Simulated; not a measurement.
# AlH: from a guess to a relaxed structure, part 3 of 4

Where does this trial cell of AlH go when cell and atoms are let free?

DFT PBE, scalar-relativistic, plane waves, PAW. Earlier steps stand in the parts before.

## Step 4: Full relaxation

The end of the coarse run is made exact in the group found at a tolerance of 0.06 Å and reduced to its primitive cell.

input.yaml reads:

```yaml
crystal:
  lattice:
    - [1.5487896464, 0.8941941193, 5.2950587852]
    - [-1.5487896464, 0.8941941193, 5.2950587852]
    - [0.0, -1.7883882385, 5.2950587852]
  atoms:
    - { symbol: Al, position: [0.2731163558, 0.2731163558, 0.2731163558] }
    - { symbol: Al, position: [0.0981229757, 0.0981229757, 0.0981229757] }
    - { symbol: H, position: [0.9848752384, 0.9848752384, 0.9848752384] }
    - { symbol: H, position: [0.5681600701, 0.5681600701, 0.5681600701] }
basis:
  ecutwfc: 420
kpoints:
  mp_grid: { grid: [18, 18, 18] }
hamiltonian:
  xc: pbe
scf:
  occupations: { method: gaussian, width: 0.1 }
output:
  forces: true
  stress: true
  eigenvalues: true
relax:
  adjacent_minimum: "off"
  f_tol: 0.01
  max_steps: 80
  cell: { stress_tol: 0.05 }
```

Command:

```
> dft run input.yaml --threads 1 --pin off --max-ram 2560MiB --backend cpu --events-out ev --progress --plain --runs-dir out
```

What it wrote:

```text
Warning: RAYON_NUM_THREADS=1 ignored (pool sized by the plan → 1); use --threads N
basis.fft_grid_basis auto: the FFT boxes are laid along the combinations [[1, 0, -1], [0, 1, -1], [0, 0, 1]] of the cell's own vectors, 3.098, 3.098 and 5.589 Å long. The dense box has 24×24×40 points. Along the cell's own vectors, as sized, it would have 40×40×40, 2.78 times as many. Of the 6 symmetry operations that the crystal satisfies within crystal.symmetry.tolerance (time reversal apart; of a slab, those that keep its plane) the dense box along the cell's own vectors carries 6, and the one as laid loses 4 of those. basis.fft_grid_basis: typed keeps the cell's own vectors: state it where this run's energies or levels are differenced outside the engine with another run's, or held beside a run that keeps those vectors.
Engine: dft, aarch64-unknown-linux-gnu
Pseudopotentials: kind: paw
Pseudopotential: Al, paw, valence charge 3, recommended cutoff 420 eV (normal), Al.paw
Pseudopotential: H, paw, valence charge 1, recommended cutoff 420 eV (normal), H.paw
Functional definition: PBE
  parameter kappa = 0.804
  parameter beta = 0.06672455060314922
  exchange = pbe_x(kappa = kappa, mu = beta*pi^2/3)
  correlation = pbe_c(beta = beta)
Crystal: 4 atoms, lattice volume = 43.999 Å³
Basis set: ecut = 420 eV, 845 PW (Γ), FFT grids on a1−a3, a2−a3, a3, exchange–correlation on 48×48×80 points (8 copies of the dense FFT grid, shifted against one another)
Bands: 8, of which v1, the nominal top of the filled ones, is band 4 counted from 1 (3 counted from 0)
Symmetry: 6 space group operations
Space group: R3m (ITA 160), of the structure as read, at distance tolerance 3.5e-5 Å
k-points: 580 of 5832 (time reversal used)
Non-local potential: Al, projectors of the file, l = 0: 2, l = 1: 2, l = 2: 1
Non-local potential: H, projectors of the file, l = 0: 2, l = 1: 1
PAW form: soft (Blöchl's): semilocal exchange-correlation on the pseudo side does not see the compensation charge
PAW one-centre angular grid: Al, 110 points (default); XC on 64 Gauss nodes
PAW one-centre angular grid: H, 110 points (default); XC on 64 Gauss nodes
Initial density: superposition of atomic densities (neutral atoms: chi_scale 0, normalization atom), corrected by the library's trained network
Initial wavefunctions: pseudopotential atomic-orbital guess
Functional: x = pbe(κ = 0.804, μ = 0.2195149727645171), c = pbe(β = 0.06672455060314922)
SCF iter   1: F=—  HF=-1105.471115 eV  |F-HF|=—  |Δ(HF+E_count)|=         —  Δρ=2.88e-3  dr2=9.82e-3  ethr=1.77e-3  ⟨swp⟩=5.4  Hψ=36298  notcnv=0
preconditioner: auto → none  [metal: Δε(μ)=0.011 eV  Ē_g=8.768 eV  σ=0.100 eV  W_gap=0.06  n_scr=2 (ndim 8)  ℏωp=15.8 eV  f_vac=0.000  D(μ)=0.76/eV (n_scr^D=2)  sad-step TF]
SCF iter   2: F=—  HF=-1105.470152 eV  |F-HF|=—  |Δ(HF+E_count)|=   9.63e-4  Δρ=1.66e-3  dr2=3.19e-3  ethr=1.23e-4  ⟨swp⟩=1.0  Hψ=9280  notcnv=0
SCF iter   3: F=—  HF=-1105.469669 eV  |F-HF|=—  |Δ(HF+E_count)|=   4.83e-4  Δρ=1.60e-4  dr2=3.46e-5  ethr=3.98e-5  ⟨swp⟩=1.9  Hψ=5751  notcnv=0
SCF iter   4: F=—  HF=-1105.469660 eV  |F-HF|=—  |Δ(HF+E_count)|=   9.60e-6  Δρ=1.18e-4  dr2=3.07e-5  ethr=4.32e-7  ⟨swp⟩=2.2  Hψ=6246  notcnv=0
SCF iter   5: F=—  HF=-1105.469652 eV  |F-HF|=—  |Δ(HF+E_count)|=   7.30e-6  Δρ=3.59e-5  dr2=7.77e-7  ethr=3.83e-7  ⟨swp⟩=2.0  Hψ=5715  notcnv=0
SCF iter   6: F=-1105.469652 eV  HF=-1105.469652 eV  |F-HF|=2.58e-9  |Δ(HF+E_count)|=  7.80e-10  Δρ=6.09e-6  dr2=1.11e-8  ethr=1.25e-9  ⟨swp⟩=6.2  Hψ=26474  notcnv=0
SCF 1 converged in 6 iterations: F = -1105.469652 eV  dr2 = 1.11e-8
relax step   1: F+E_penalty+E_count = -1105.46965224 eV  Δ(F+E_penalty+E_count) = +0.000e0 eV  max|allowed force component| = 6.083e-2 eV/Å  Δτ_max = 0.0000 Å  P = -0.168 GPa  Ω = 43.999 Å³  (6 SCF iters, dr2 threshold 1.00e-7 eV, accepted)
Crystal: 4 atoms, lattice volume = 43.586 Å³
Initial density: handed on by an earlier stage of this run
Initial wavefunctions: those handed on with the density
iter 1 solved again at ethr=5.20e-5 eV; its pass at ethr=3.10e-3 eV (dr2=4.16e-3 eV) is discarded
SCF iter   1: F=—  HF=-1105.473103 eV  |F-HF|=—  |Δ(HF+E_count)|=         —  Δρ=2.57e-3  dr2=4.19e-3  ethr=5.20e-5  ⟨swp⟩=1.0  Hψ=39950  notcnv=0
preconditioner: auto → none  [metal: Δε(μ)=0.003 eV  Ē_g=8.812 eV  σ=0.100 eV  W_gap=0.02  n_scr=2 (ndim 8)  ℏωp=15.9 eV  f_vac=0.000  D(μ)=0.69/eV (n_scr^D=2)]
SCF iter   2: F=—  HF=-1105.472601 eV  |F-HF|=—  |Δ(HF+E_count)|=   5.02e-4  Δρ=1.27e-3  dr2=1.77e-3  ethr=5.20e-5  ⟨swp⟩=2.2  Hψ=6222  notcnv=0
SCF iter   3: F=—  HF=-1105.472221 eV  |F-HF|=—  |Δ(HF+E_count)|=   3.80e-4  Δρ=7.82e-4  dr2=1.62e-4  ethr=2.21e-5  ⟨swp⟩=2.1  Hψ=5889  notcnv=0
SCF iter   4: F=—  HF=-1105.472211 eV  |F-HF|=—  |Δ(HF+E_count)|=   9.57e-6  Δρ=1.65e-4  dr2=9.50e-6  ethr=2.03e-6  ⟨swp⟩=1.8  Hψ=6205  notcnv=0
SCF iter   5: F=—  HF=-1105.472211 eV  |F-HF|=—  |Δ(HF+E_count)|=   8.93e-8  Δρ=5.08e-5  dr2=1.30e-6  ethr=1.19e-7  ⟨swp⟩=2.2  Hψ=5967  notcnv=0
SCF iter   6: F=-1105.472211 eV  HF=-1105.472211 eV  |F-HF|=4.93e-9  |Δ(HF+E_count)|=   3.41e-8  Δρ=1.13e-5  dr2=3.34e-8  ethr=5.00e-9  ⟨swp⟩=5.0  Hψ=22758  notcnv=0
SCF 2 converged in 6 iterations: F = -1105.472211 eV  dr2 = 3.34e-8
relax step   2: F+E_penalty+E_count = -1105.47221143 eV  Δ(F+E_penalty+E_count) = -2.559e-3 eV  max|allowed force component| = 4.745e-2 eV/Å  Δτ_max = 0.0410 Å  P = +0.190 GPa  Ω = 43.586 Å³  energy of the carried Pulay correction = +3.220e-4 eV  (6 SCF iters, dr2 threshold 4.00e-7 eV, accepted)
Crystal: 4 atoms, lattice volume = 43.712 Å³
Basis set: ecut = 420 eV, 851 PW (Γ), FFT grids on a1−a3, a2−a3, a3, exchange–correlation on 48×48×80 points (8 copies of the dense FFT grid, shifted against one another)
iter 1 solved again at ethr=2.93e-6 eV; its pass at ethr=3.10e-3 eV (dr2=2.34e-4 eV) is discarded
SCF iter   1: F=—  HF=-1105.472860 eV  |F-HF|=—  |Δ(HF+E_count)|=         —  Δρ=7.03e-4  dr2=2.42e-4  ethr=2.93e-6  ⟨swp⟩=1.3  Hψ=36949  notcnv=0
preconditioner: auto → none  [metal: Δε(μ)=0.010 eV  Ē_g=8.806 eV  σ=0.100 eV  W_gap=0.06  n_scr=2 (ndim 8)  ℏωp=15.9 eV  f_vac=0.000  D(μ)=0.69/eV (n_scr^D=2)]
SCF iter   2: F=—  HF=-1105.472800 eV  |F-HF|=—  |Δ(HF+E_count)|=   5.94e-5  Δρ=3.00e-4  dr2=5.89e-5  ethr=2.93e-6  ⟨swp⟩=2.3  Hψ=6527  notcnv=0
SCF iter   3: F=—  HF=-1105.472791 eV  |F-HF|=—  |Δ(HF+E_count)|=   9.59e-6  Δρ=1.58e-4  dr2=2.00e-5  ethr=7.36e-7  ⟨swp⟩=2.2  Hψ=6013  notcnv=0
SCF iter   4: F=-1105.472786 eV  HF=-1105.472786 eV  |F-HF|=1.96e-8  |Δ(HF+E_count)|=   4.32e-6  Δρ=3.63e-5  dr2=2.81e-7  ethr=5.00e-9  ⟨swp⟩=3.7  Hψ=22750  notcnv=0
SCF 3 converged in 4 iterations: F = -1105.472786 eV  dr2 = 2.81e-7
relax step   3: F+E_penalty+E_count = -1105.47278643 eV  Δ(F+E_penalty+E_count) = -5.750e-4 eV  max|allowed force component| = 1.049e-2 eV/Å  Δτ_max = 0.0101 Å  P = +0.081 GPa  Ω = 43.712 Å³  energy of the carried Pulay correction = +2.235e-4 eV  (4 SCF iters, dr2 threshold 4.00e-7 eV, accepted)
Crystal: 4 atoms, lattice volume = 43.765 Å³
iter 1 solved again at ethr=3.34e-7 eV; its pass at ethr=3.10e-3 eV (dr2=2.67e-5 eV) is discarded
SCF iter   1: F=—  HF=-1105.472844 eV  |F-HF|=—  |Δ(HF+E_count)|=         —  Δρ=2.22e-4  dr2=2.75e-5  ethr=3.34e-7  ⟨swp⟩=2.2  Hψ=38694  notcnv=0
preconditioner: auto → none  [metal: Δε(μ)=0.015 eV  Ē_g=8.801 eV  σ=0.100 eV  W_gap=0.08  n_scr=2 (ndim 8)  ℏωp=15.9 eV  f_vac=0.000  D(μ)=0.69/eV (n_scr^D=2)]
SCF iter   2: F=—  HF=-1105.472836 eV  |F-HF|=—  |Δ(HF+E_count)|=   8.03e-6  Δρ=8.88e-5  dr2=6.36e-6  ethr=3.34e-7  ⟨swp⟩=2.2  Hψ=6295  notcnv=0
SCF iter   3: F=—  HF=-1105.472835 eV  |F-HF|=—  |Δ(HF+E_count)|=   8.23e-7  Δρ=4.49e-5  dr2=3.09e-6  ethr=7.95e-8  ⟨swp⟩=2.3  Hψ=6333  notcnv=0
SCF iter   4: F=-1105.472834 eV  HF=-1105.472834 eV  |F-HF|=5.17e-9  |Δ(HF+E_count)|=   7.07e-7  Δρ=1.05e-5  dr2=2.94e-8  ethr=2.44e-9  ⟨swp⟩=3.3  Hψ=18020  notcnv=0
SCF 4 converged in 4 iterations: F = -1105.472834 eV  dr2 = 2.94e-8
relax step   4: F+E_penalty+E_count = -1105.47283429 eV  Δ(F+E_penalty+E_count) = -4.785e-5 eV  max|allowed force component| = 1.329e-3 eV/Å  Δτ_max = 0.0008 Å  P = +0.018 GPa  Ω = 43.765 Å³  energy of the carried Pulay correction = +1.821e-4 eV  (4 SCF iters, dr2 threshold 1.95e-7 eV, accepted)
Initial wavefunctions: pseudopotential atomic-orbital guess (no wavefunctions were taken with the density)
iter 1 solved again at ethr=1.00e-8 eV; its pass at ethr=3.10e-3 eV (dr2=8.03e-7 eV) is discarded
SCF iter   1: F=—  HF=-1105.472715 eV  |F-HF|=—  |Δ(HF+E_count)|=         —  Δρ=6.45e-5  dr2=9.31e-8  ethr=1.00e-8  ⟨swp⟩=3.2  Hψ=51168  notcnv=0
preconditioner: auto → none  [metal: Δε(μ)=0.015 eV  Ē_g=8.802 eV  σ=0.100 eV  W_gap=0.08  n_scr=2 (ndim 8)  ℏωp=15.9 eV  f_vac=0.000  D(μ)=0.69/eV (n_scr^D=2)]
SCF iter   2: F=—  HF=-1105.472720 eV  |F-HF|=—  |Δ(HF+E_count)|=   4.57e-6  Δρ=3.23e-5  dr2=2.53e-8  ethr=1.16e-9  ⟨swp⟩=2.0  Hψ=6927  notcnv=0
SCF iter   3: F=—  HF=-1105.472722 eV  |F-HF|=—  |Δ(HF+E_count)|=   2.04e-6  Δρ=4.39e-6  dr2=3.01e-8  ethr=3.17e-10  ⟨swp⟩=2.0  Hψ=6933  notcnv=0
SCF iter   4: F=—  HF=-1105.472722 eV  |F-HF|=—  |Δ(HF+E_count)|=   4.56e-9  Δρ=6.23e-7  dr2=9.26e-11  ethr=3.17e-10  ⟨swp⟩=2.0  Hψ=5683  notcnv=0
SCF iter   5: F=-1105.472722 eV  HF=-1105.472722 eV  |F-HF|=2.27e-11  |Δ(HF+E_count)|=  1.77e-10  Δρ=2.32e-7  dr2=1.65e-11  ethr=1.00e-12  ⟨swp⟩=4.4  Hψ=14962  notcnv=0
SCF 5 converged in 5 iterations: F = -1105.472722 eV  dr2 = 1.65e-11
relax step   5: F+E_penalty+E_count = -1105.47272198 eV  Δ(F+E_penalty+E_count) = +1.123e-4 eV  max|allowed force component| = 1.394e-3 eV/Å  Δτ_max = 0.0000 Å  P = +0.015 GPa  Ω = 43.765 Å³  stress off target by 5.03e-2 GPa  SCF on the basis re-selected at this cell (its energy is not comparable with the rows above)  (5 SCF iters)
basis re-selected at this cell: Δ(F+E_penalty+E_count) = +1.123e-4 eV, ΔP = -0.004 GPa vs the last step (what re-selecting the basis moved, of the pressure what is left beyond the Pulay correction that the steps carried, after the strain that the cell walked since its last selection, with what the two solves' SCF thresholds leave and, on support functions, any second-order correction that the steps lacked; it is no measure of the basis error at this ecutwfc). This SCF's stress stands 5.03e-2 GPa from its target on what of the cell is left free (relax.cell.stress_tol is 5.00e-2 GPa) and its largest allowed force component is 1.39e-3 eV/Å (relax.f_tol is 1.00e-2 eV/Å): not within both, so this SCF does not close the relaxation
Crystal: 4 atoms, lattice volume = 43.775 Å³
iter 1 solved again at ethr=3.65e-8 eV; its pass at ethr=3.10e-3 eV (dr2=2.92e-6 eV) is discarded
SCF iter   1: F=—  HF=-1105.472718 eV  |F-HF|=—  |Δ(HF+E_count)|=         —  Δρ=7.33e-5  dr2=2.94e-6  ethr=3.65e-8  ⟨swp⟩=1.8  Hψ=37618  notcnv=0
preconditioner: auto → none  [metal: Δε(μ)=0.012 eV  Ē_g=8.801 eV  σ=0.100 eV  W_gap=0.07  n_scr=2 (ndim 8)  ℏωp=15.9 eV  f_vac=0.000  D(μ)=0.69/eV (n_scr^D=2)]
SCF iter   2: F=—  HF=-1105.472717 eV  |F-HF|=—  |Δ(HF+E_count)|=   1.23e-6  Δρ=3.39e-5  dr2=1.14e-6  ethr=3.65e-8  ⟨swp⟩=2.3  Hψ=6097  notcnv=0
SCF iter   3: F=—  HF=-1105.472717 eV  |F-HF|=—  |Δ(HF+E_count)|=   2.15e-7  Δρ=2.03e-5  dr2=1.92e-7  ethr=1.42e-8  ⟨swp⟩=2.2  Hψ=5917  notcnv=0
SCF iter   4: F=—  HF=-1105.472717 eV  |F-HF|=—  |Δ(HF+E_count)|=   2.70e-8  Δρ=7.93e-6  dr2=2.59e-8  ethr=2.40e-9  ⟨swp⟩=1.0  Hψ=4655  notcnv=0
SCF iter   5: F=-1105.472717 eV  HF=-1105.472717 eV  |F-HF|=8.54e-10  |Δ(HF+E_count)|=   3.34e-9  Δρ=1.67e-6  dr2=1.55e-9  ethr=7.89e-11  ⟨swp⟩=4.0  Hψ=13391  notcnv=0
SCF 6 converged in 5 iterations: F = -1105.472717 eV  dr2 = 1.55e-9
relax step   6: F+E_penalty+E_count = -1105.47271675 eV  Δ(F+E_penalty+E_count) = +5.233e-6 eV  max|allowed force component| = 3.632e-4 eV/Å  Δτ_max = 0.0010 Å  P = -0.004 GPa  Ω = 43.775 Å³  energy of the carried Pulay correction = -9.431e-6 eV  (5 SCF iters, dr2 threshold 6.31e-9 eV, accepted)
iter 1 solved again at ethr=8.63e-9 eV; its pass at ethr=3.10e-3 eV (dr2=6.90e-7 eV) is discarded
SCF iter   1: F=—  HF=-1105.472727 eV  |F-HF|=—  |Δ(HF+E_count)|=         —  Δρ=2.97e-6  dr2=1.95e-9  ethr=8.63e-9  ⟨swp⟩=3.2  Hψ=51275  notcnv=0
SCF iter   2: F=—  HF=-1105.472726 eV  |F-HF|=—  |Δ(HF+E_count)|=   8.50e-7  Δρ=1.33e-6  dr2=8.27e-10  ethr=2.44e-11  ⟨swp⟩=3.1  Hψ=8838  notcnv=0
SCF iter   3: F=—  HF=-1105.472726 eV  |F-HF|=—  |Δ(HF+E_count)|=  1.36e-12  Δρ=7.52e-7  dr2=1.85e-10  ethr=1.03e-11  ⟨swp⟩=2.2  Hψ=5945  notcnv=0
SCF iter   4: F=—  HF=-1105.472726 eV  |F-HF|=—  |Δ(HF+E_count)|=  2.82e-11  Δρ=4.88e-7  dr2=6.39e-11  ethr=2.31e-12  ⟨swp⟩=2.0  Hψ=5682  notcnv=0
SCF iter   5: F=-1105.472726 eV  HF=-1105.472726 eV  |F-HF|=2.27e-13  |Δ(HF+E_count)|=  2.77e-11  Δρ=1.50e-7  dr2=7.40e-12  ethr=1.00e-12  ⟨swp⟩=4.1  Hψ=14021  notcnv=0
SCF 7 converged in 5 iterations: F = -1105.472726 eV  dr2 = 7.40e-12
relax step   7: F+E_penalty+E_count = -1105.47272608 eV  Δ(F+E_penalty+E_count) = -9.327e-6 eV  max|allowed force component| = 3.783e-4 eV/Å  Δτ_max = 0.0000 Å  P = -0.004 GPa  Ω = 43.775 Å³  stress off target by 4.50e-3 GPa  SCF on the basis re-selected at this cell (its energy is not comparable with the rows above)  (5 SCF iters)
basis re-selected at this cell: Δ(F+E_penalty+E_count) = -9.327e-6 eV, ΔP = +0.000 GPa vs the last step (what re-selecting the basis moved, of the pressure what is left beyond the Pulay correction that the steps carried, after the strain that the cell walked since its last selection, with what the two solves' SCF thresholds leave and, on support functions, any second-order correction that the steps lacked; it is no measure of the basis error at this ecutwfc). This SCF's stress stands 4.50e-3 GPa from its target on what of the cell is left free (relax.cell.stress_tol is 5.00e-2 GPa) and its largest allowed force component is 3.78e-4 eV/Å (relax.f_tol is 1.00e-2 eV/Å): within both
SCF converged after 5 iterations
Free energy (F): -1105.472726 eV
Harris-Foulkes:  -1105.472726 eV  (|F-HF|=2.27e-13)
Internal energy: -1105.469281 eV  (E = F + TS)
E sigma→0 (E₀):  -1105.471004 eV
Entropy (-TS):   -0.003445 eV (-0.861 meV/atom)
Fermi energy:    6.341635 eV
--- Per-component energies (eV) ---
  E_band       = 8.593252
  E_kinetic    = 71.977419
  E_local      = -17.509419  (includes V_loc(G=0)·N_el)
  E_nonlocal   = 23.554853
  E_hartree    = 9.715797
  E_xc         = -96.931847
  E_vxc        = -80.551050  (∫ρ·V_xc dr)
  E_paw        = -935.366918  (= ΣΔE_a)
  E_vpaw       = -8.307862  (= ΣTr[D̂ρ^β])
  E_aug_tail   = -0.002282  (compensation charges beyond the density's cutoff)
  E_ewald      = -160.906884
  E_smearing   = -0.003445  (= −TS)
  E_closure    = 0.000000  (closes the sum)
  Σ components = -1105.472726   (vs F -1105.472726, Δ=0.00e0)
--- Forces (eV/Å), atoms counted from 1 ---
  atom   1  Al     0.00000000    -0.00000000    -0.00037819
  atom   2  Al     0.00000000     0.00000000     0.00024446
  atom   3  H     -0.00000000    -0.00000000    -0.00023621
  atom   4  H      0.00000000     0.00000000     0.00037021
  max |Σ_I F_I| component: 2.79e-7 eV/Å
--- Stress (GPa, compression-positive) ---
       -0.004496      -0.000000      -0.000000
       -0.000000      -0.004496       0.000000
       -0.000000       0.000000      -0.003432
  P = ⅓ Tr σ = -0.0041 GPa (-0.041 kbar)
--- Band table (eV; the first three rows and the last of 580) ---
  k-point 0: bands = ["-5.9254", "-0.4788", "0.2654", "10.1132", "14.4250", "14.5397", "14.7229", "14.7229"]
  k-point 1: bands = ["-5.8641", "-0.4623", "0.3606", "9.8400", "13.2353", "13.9936", "14.2511", "14.8105"]
  k-point 2: bands = ["-5.6807", "-0.3973", "0.6270", "9.0535", "11.9950", "13.2092", "13.5325", "14.5987"]
  k-point 579: bands = ["-5.5508", "-2.7729", "4.2547", "7.0414", "12.9595", "14.3380", "14.3457", "14.3457"]
--- Relaxed structure (5 steps of the walk, 5 accepted, 2 SCFs on fresh bases) ---
  F+E_penalty+E_count = -1105.47272608 eV   max|allowed force component| = 3.783e-4 eV/Å   (the final SCF, on the basis selected at the relaxed cell)
  cell:  # Å, volume = 43.7751 Å³
    - [1.537803796958152, 0.8878514361514368, 5.343614988139739]
    - [-1.537803796958152, 0.8878514361514368, 5.343614988139739]
    - [3.961609265210015e-35, -1.7757028722524157, 5.343614988148122]
  atoms:
    - { symbol: Al, position: [0.27257939272564696, 0.27257939272564696, 0.27257939272564696] }
    - { symbol: Al, position: [0.09925881691805821, 0.09925881691805821, 0.09925881691805821] }
    - { symbol: H, position: [0.9862611814543402, 0.9862611814543402, 0.9862611814543403] }
    - { symbol: H, position: [0.5661752489019547, 0.5661752489019547, 0.5661752489019547] }
```

It took 2.8 min on 1 thread of Arm Neoverse V1, shared host; peak memory 0.62 GiB.

Step by step:

```csv
step,energy from step 1 (eV/cell),largest force component (eV/Å),pressure (GPa),volume (Å³)
1,0.0000,0.0608,-0.17,44.00
2,-0.0026,0.0474,0.19,43.59
3,-0.0031,0.0105,0.08,43.71
4,-0.0032,0.0013,0.02,43.76
5,-0.0031,0.0014,0.01,43.76
6,-0.0031,0.0004,0.00,43.78
7,-0.0031,0.0004,0.00,43.78
```

Step 1 is the start. Steps 5, 7 each repeat the geometry before them on a plane-wave basis chosen anew, so the energy can jump there without any move.

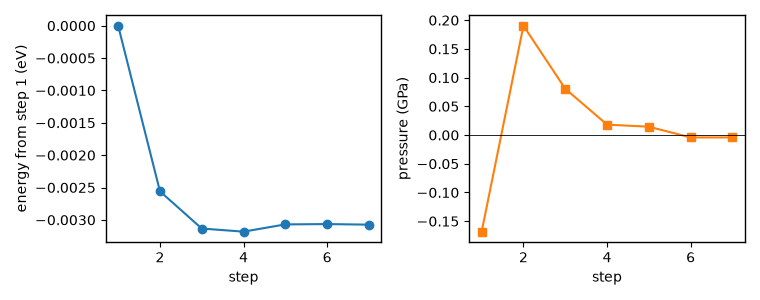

Energy and pressure along the relaxation.

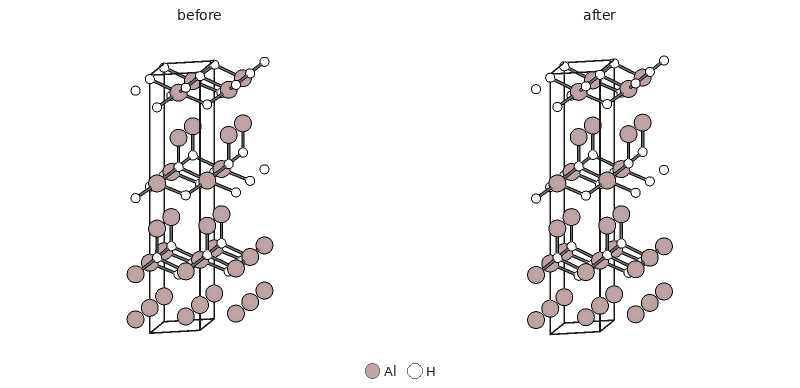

The structure before (left) and after (right) the relaxation, drawn at the same scale.

Lengths and angles in the start's conventional setting:

|  | before | after | change |
| --- | --- | --- | --- |
| a (Å) | 3.098 | 3.076 | -0.7 % |
| b (Å) | 3.098 | 3.076 | -0.7 % |
| c (Å) | 15.885 | 16.031 | +0.9 % |
| volume (Å³/atom) | 11.00 | 10.94 | -0.5 % |
| shortest distance (Å) | 1.799 | 1.811 | +0.7 % |
| space group (0.01 Å) | R3m | R3m | same |

The run keeps the 6 symmetry operations of the start, so it could not have lowered the symmetry.

(Continued in part 4 of 4.)
